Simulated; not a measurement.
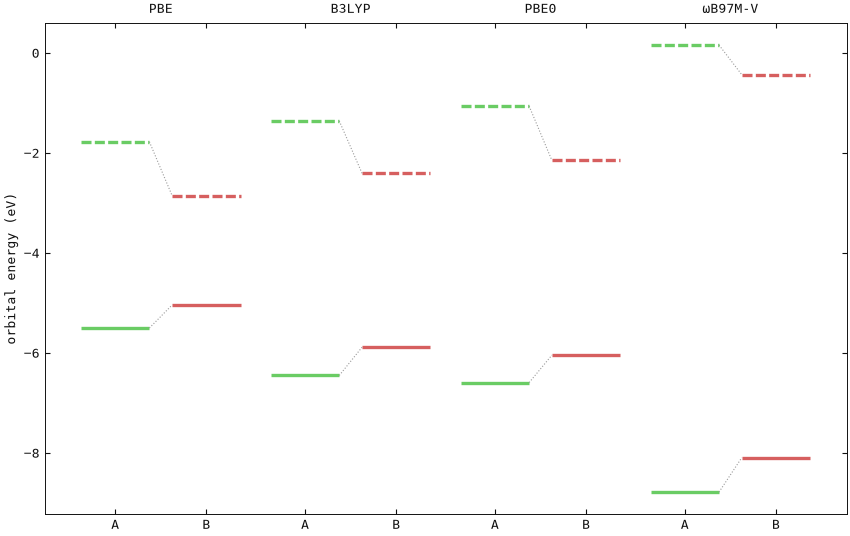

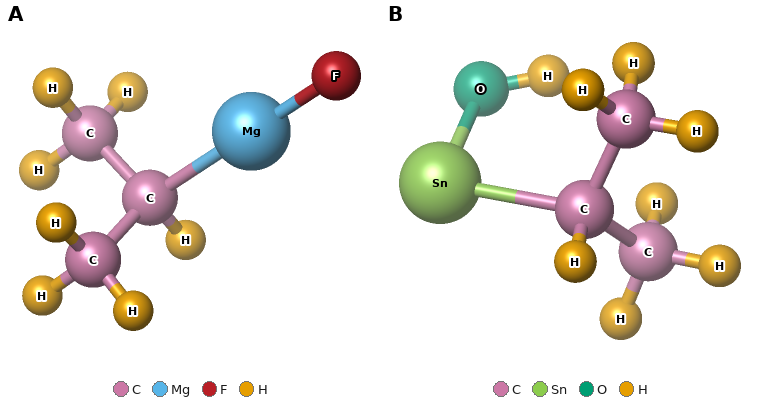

One change: A, C₃H₇FMg (SMILES C[CH](C)[Mg][F]), becomes B, C₃H₈OSn (SMILES C[CH](C)[Sn][OH]). MgF (bound through Mg) on C is replaced by SnHO (bound through Sn). HOMO (solid) and LUMO (dashed) computed in def2-TZVPP at PBE0-D4/def2-TZVP geometries, both minima by their frequencies, gas phase. Empty levels above zero depend strongly on the basis.

> What does the change do to HOMO and LUMO?

PBE: the HOMO rises by 0.46 eV, the LUMO falls by 1.08 eV, and the separation goes from 3.72 to 2.18 eV. B3LYP: the HOMO rises by 0.57 eV, the LUMO falls by 1.05 eV, and the separation goes from 5.09 to 3.48 eV. PBE0: the HOMO rises by 0.55 eV, the LUMO falls by 1.09 eV, and the separation goes from 5.53 to 3.89 eV. ωB97M-V: the HOMO rises by 0.69 eV, the LUMO falls by 0.59 eV, and the separation goes from 8.94 to 7.66 eV.

> Do the functionals agree on the effect?

They agree on the direction for both levels; the HOMO shift lies between 0.46 and 0.69 eV and the LUMO shift between −1.09 and −0.59 eV, while the separations themselves differ by up to 5.5 eV between functionals.

Caveats: core potentials past krypton; spin-orbit coupling is left out, and with Sn it can shift these values; one conformer of each flexible molecule.
